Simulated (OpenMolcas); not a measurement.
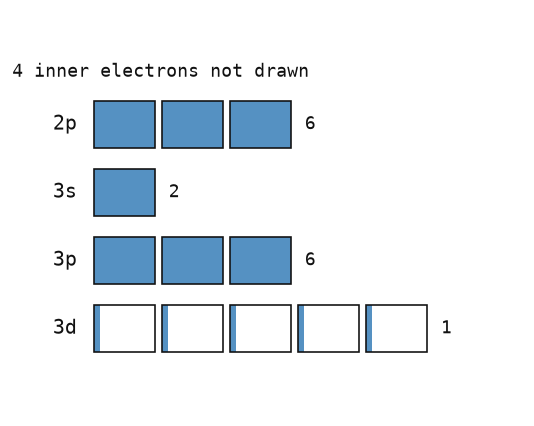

The outer shells of the leading configuration of the lowest level: a box for each of the 2l + 1 orbitals, shaded by the share of the shell that is filled, with the electron count at the right.

## Multiconfigurational calculation, with input and output: Ti³⁺ complex

System: Ti³⁺ with 6 ligands (NH3; tetragonal octahedron, 2.03 Å), with no charges around it.
Method: state-averaged CASSCF, active space 1 electron in the shell 3d, basis ANO-RCC-VDZP on the metal and ANO-RCC-VDZP on the ligands, DKH2 scalar Hamiltonian, spin-orbit coupling by RASSI with atomic mean-field integrals (OpenMolcas).

## The input
```
&GATEWAY
Coord
25

Ti 0.0 0.0 0.0
N 2.030000 0.000000 0.000000
H 2.412099 0.945728 0.000000
H 2.412099 -0.472864 0.819024
H 2.412099 -0.472864 -0.819024
N 0.000000 2.030000 0.000000
H 0.000000 2.412099 0.945728
H 0.819024 2.412099 -0.472864
H -0.819024 2.412099 -0.472864
N -2.030000 0.000000 0.000000
H -2.412099 -0.945728 0.000000
H -2.412099 0.472864 -0.819024
H -2.412099 0.472864 0.819024
N 0.000000 -2.030000 0.000000
H 0.000000 -2.412099 -0.945728
H -0.819024 -2.412099 0.472864
H 0.819024 -2.412099 0.472864
N 0.000000 0.000000 2.070600
H 0.945728 0.000000 2.452699
H -0.472864 0.819024 2.452699
H -0.472864 -0.819024 2.452699
N 0.000000 0.000000 -2.070600
H -0.945728 0.000000 -2.452699
H 0.472864 -0.819024 -2.452699
H 0.472864 0.819024 -2.452699
Basis=Ti.ANO-RCC-VDZP,H.ANO-RCC-VDZP,N.ANO-RCC-VDZP
Group=XYZ
NoMove
AngMom=0.0 0.0 0.0
AMFI
RICD
&SEWARD
&RASSCF
FileOrb=start.orb
Symmetry=1
Spin=2
nActEl=1 0 0
Inactive=18 21
Ras2=5 0
CIRoot=5 5 1
SDav=5
CIMx=300
Iter=150 100
PrWF=0.3
OrbListing=Nothing
MaxOrb=0
LevShft=1.0
>>> COPY $Project.JobIph JOB001
&RASSI
NrOfJobIphs=1 5
1 2 3 4 5
IphNames
JOB001
EJob
SpinOrbit
DIPRint=1.0
SOCoupling=1000.0
Subsets=2
Property=9
'ANGMOM' 1 'ANGMOM' 2 'ANGMOM' 3 'MLTPL  1' 1 'MLTPL  1' 2 'MLTPL  1' 3
'AMFI' 1 'AMFI' 2 'AMFI' 3
SOProperty=3
'ANGMOM' 1 'ANGMOM' 2 'ANGMOM' 3
```

The file start.orb holds starting orbitals from an earlier step. A driver script formed the levels outside the program, from RASSI's spin-orbit matrix and the active-space energies, averaged over the components of each term or state.

Hardware: 1 thread of Arm Neoverse V1, 24 GiB of memory available, shared host.

Command:
```bash
OMP_NUM_THREADS=1 MOLCAS_MEM=2457 MOLCAS_PROJECT=a pymolcas a.inp > a.log  # once for each step of the input, in one work folder
```

## Output (extracts)
```
--- SEWARD ---
Basis set label: TI.ANO-RCC...5S4P2D1F.

      Electronic valence basis set:
      ------------------
      Associated Effective Charge  22.000000 au
      Associated Actual Charge     22.000000 au
      Nuclear Model: Point charge

      Shell  nPrim  nBasis  Cartesian Spherical Contaminant
         s      21       5        X
         p      15       4        X
         d      10       2                 X
         f       6       1                 X
                  Relativistic Douglas-Kroll-Hess integrals:
                    - DKH order of Hamiltonian: 2
                    - DKH order of Properties : 0
                  Atomic mean-field integrals
--- RASSCF ---
Wave function specifications:
      -----------------------------

      Number of closed shell electrons          78
      Number of electrons in active shells       1
      Max number of holes in RAS1 space          0
      Max nr of electrons in RAS3 space          0
      Number of inactive orbitals               39
      Number of active orbitals                  5
      Number of secondary orbitals             164
      Spin quantum number                      0.5
      State symmetry                             1
Orbital specifications:
      -----------------------

      Symmetry species                           1   2
                                                ag  au
      Frozen orbitals                            0   0
      Inactive orbitals                         18  21
      Active orbitals                            5   0
      RAS1 orbitals                              0   0
      RAS2 orbitals                              5   0
      RAS3 orbitals                              0   0
      Secondary orbitals                        79  85
      Deleted orbitals                           0   0
      Number of basis functions                102 106
      Number of CSFs                             5
      Number of root(s) required                 5
      Iter CI   SX   CI       RASSCF       Energy    max ROT     max BLB   max BLB  Level Ln srch  Step   QN
          iter iter root      energy       change     param      element    value   shift minimum  type update
 Nr of preliminary CI iterations:   1
      Total energies have been shifted. Add                -1000.00 au
        1   1   11    0  -189.09528291    0.00E+00  -1.12E-01*  17  23 1 -2.82E-01*  0.67   0.00    SX    NO
        2   1   10    0  -189.31412485   -2.19E-01*  5.59E-02   17  23 1 -1.63E-01*  0.85   0.00    SX    NO
        3   1   10    0  -189.35523613   -4.11E-02*  3.24E-02   17  23 1 -9.80E-02*  0.88   0.00    SX    NO
        4   1   10    0  -189.36886548   -1.36E-02* -1.94E-02   17  23 1 -5.96E-02*  0.90   0.00    SX    NO
        5   1   10    0  -189.37388160   -5.02E-03* -2.64E-02   17  23 1 -3.67E-02*  0.90   2.50    LS   YES
        6   1    9    0  -189.37685899   -2.98E-03* -5.79E-03   18  21 1  5.15E-03*  0.91   1.16    QN   YES
        7   1    9    0  -189.37703360   -1.75E-04* -3.31E-03   10  19 1 -1.69E-03*  0.91   1.34    QN   YES
        8   1    8    0  -189.37706402   -3.04E-05* -9.95E-04   13  30 1 -9.36E-04*  0.91   1.27    QN   YES
        9   1    7    0  -189.37706812   -4.10E-06* -1.98E-04   13  30 1 -4.49E-04*  0.91   1.29    QN   YES
       10   1    7    0  -189.37706875   -6.33E-07*  7.11E-05   13  44 1 -1.07E-04*  0.91   1.31    QN   YES
       11   1    6    0  -189.37706885   -1.06E-07* -5.07E-05   18  21 1  4.34E-05   0.91   1.29    QN   YES
       12   1    5    0  -189.37706887   -1.62E-08* -1.76E-05   13  30 1  1.88E-05   0.91   1.28    QN   YES
       13   1    5    0  -189.37706887   -2.23E-09  -3.25E-06   17  29 1  6.67E-06   0.91   1.26    QN   YES
      Convergence after 13 iterations
       14   1    5    0  -189.37706887   -2.95E-10  -3.25E-06   13  53 1 -2.44E-06   0.91   1.26    QN   YES
      Natural orbitals and occupation numbers for root  1
      sym 1:   0.000000   1.000000  -0.000000   0.000000  -0.000000
      Natural orbitals and occupation numbers for root  2
      sym 1:   1.000000  -0.000000  -0.000000   0.000000  -0.000000
      Natural orbitals and occupation numbers for root  3
      sym 1:   1.000000   0.000000   0.000000   0.000000   0.000000
::    RASSCF root number  1 Total energy:  -1189.42655336
::    RASSCF root number  2 Total energy:  -1189.42537720
::    RASSCF root number  3 Total energy:  -1189.42497593
::    RASSCF root number  4 Total energy:  -1189.30842641
::    RASSCF root number  5 Total energy:  -1189.30001146
--- RASSI ---
SPIN-FREE ENERGIES:
  (Shifted by EMIN (a.u.) =      -1189.4265533559)

 SF State       Relative EMIN(au)   Rel lowest level(eV)    D:o, cm**(-1)

     1             0.0000000000        0.0000000000              0.0000
     2             0.0011761543        0.0320047900            258.1360
     3             0.0015774271        0.0429239793            346.2052
     4             0.1181269412        3.2143978217          25925.8669
     5             0.1265418940        3.4433803539          27772.7355
     Dipole printing threshold changed to   1.00000000E+00
Eigenvalues of complex Hamiltonian:
   -----------------------------------
  (Shifted by EMIN (a.u.) =      -1189.4265533559)

 SO State       Relative EMIN(au)   Rel lowest level(eV)    D:o, cm**(-1)

     1            -0.0000995247        0.0000000000              0.0000
     2            -0.0000995247        0.0000000000              0.0000
     3             0.0010349429        0.0308704354            248.9869
     4             0.0010349429        0.0308704354            248.9869
     5             0.0018089350        0.0519318338            418.8585
     6             0.0018089350        0.0519318338            418.8585
     7             0.1181316957        3.2172354043          25948.7535
     8             0.1181316957        3.2172354043          25948.7535
     9             0.1265463676        3.4462102912          27795.5605
    10             0.1265463676        3.4462102912          27795.5605
Weights of the five most important spin-orbit-free states for each spin-orbit state.

 SO State  Total energy (au)           Spin-free states, spin, and weights
 -------------------------------------------------------------------------------------------------------
    1        -0.000100       1 0.5  0.9456    2 0.5  0.0361    3 0.5  0.0182    4 0.5  0.0000    5 0.5  0.0000
    2        -0.000100       1 0.5  0.9456    2 0.5  0.0361    3 0.5  0.0182    4 0.5  0.0000    5 0.5  0.0000
    3         0.001035       2 0.5  0.7326    3 0.5  0.2581    1 0.5  0.0094    5 0.5  0.0000    4 0.5  0.0000
    4         0.001035       2 0.5  0.7326    3 0.5  0.2581    1 0.5  0.0094    5 0.5  0.0000    4 0.5  0.0000
    5         0.001809       3 0.5  0.7237    2 0.5  0.2313    1 0.5  0.0450    5 0.5  0.0000    4 0.5  0.0000
    6         0.001809       3 0.5  0.7237    2 0.5  0.2313    1 0.5  0.0450    5 0.5  0.0000    4 0.5  0.0000
    7         0.118132       4 0.5  1.0000    2 0.5  0.0000    1 0.5  0.0000    3 0.5  0.0000    5 0.5  0.0000
    8         0.118132       4 0.5  1.0000    2 0.5  0.0000    1 0.5  0.0000    3 0.5  0.0000    5 0.5  0.0000
    9         0.126546       5 0.5  1.0000    3 0.5  0.0000    1 0.5  0.0000    2 0.5  0.0000    4 0.5  0.0000
   10         0.126546       5 0.5  1.0000    3 0.5  0.0000    1 0.5  0.0000    2 0.5  0.0000    4 0.5  0.0000
 -------------------------------------------------------------------------------------------------------
```

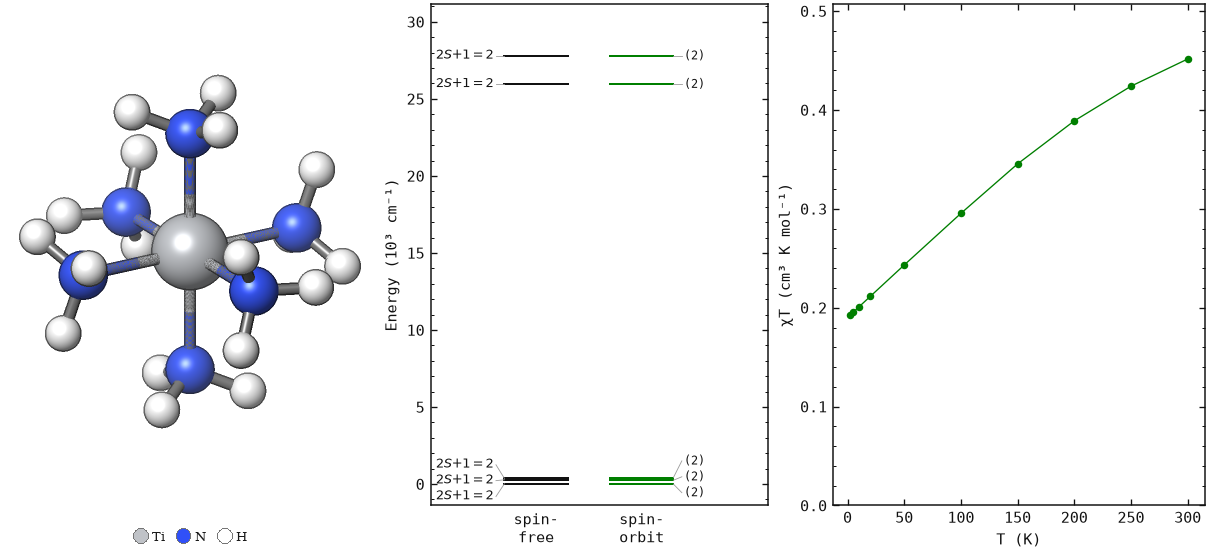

Ti³⁺ (3d) with 6 ligands, NH₃, at 2.03 Å (arrangement: tetragonal octahedron, Ci), axial distortion 1.02, and its levels and susceptibility. Labels give the representation in O, Td, D4 or D3 as the site allows (double group for half-integer spin) where it could be assigned and, in brackets, the degeneracy; spin-free states, where drawn, share the zero of the spin-orbit levels. Powder susceptibility by Van Vleck's formula. The ground level is a Kramers doublet, 100 % from states of spin multiplicity 2. Its principal g values are 1.21, 1.33 and 1.69. The next level lies at 249 cm⁻¹. χT is 0.192 cm³ K mol⁻¹ at 2 K and 0.452 at 300 K, an effective moment of 1.90 μB. The active orbitals hold 83 to 94 % metal character (Löwdin), and the Mulliken charge of the metal is +2.06.

## Results in brief

- outcome: converged
- energy of the lowest spin-free term: −1189.42655 hartree
- energy of the lowest spin-orbit level: −1189.42665 hartree
- largest spread among components of a term: 0.0 cm⁻¹
- wall time: 20 s
- peak memory: 0.18 GiB

## Remarks

Caveats: distances are set from ionic radii, not optimised.
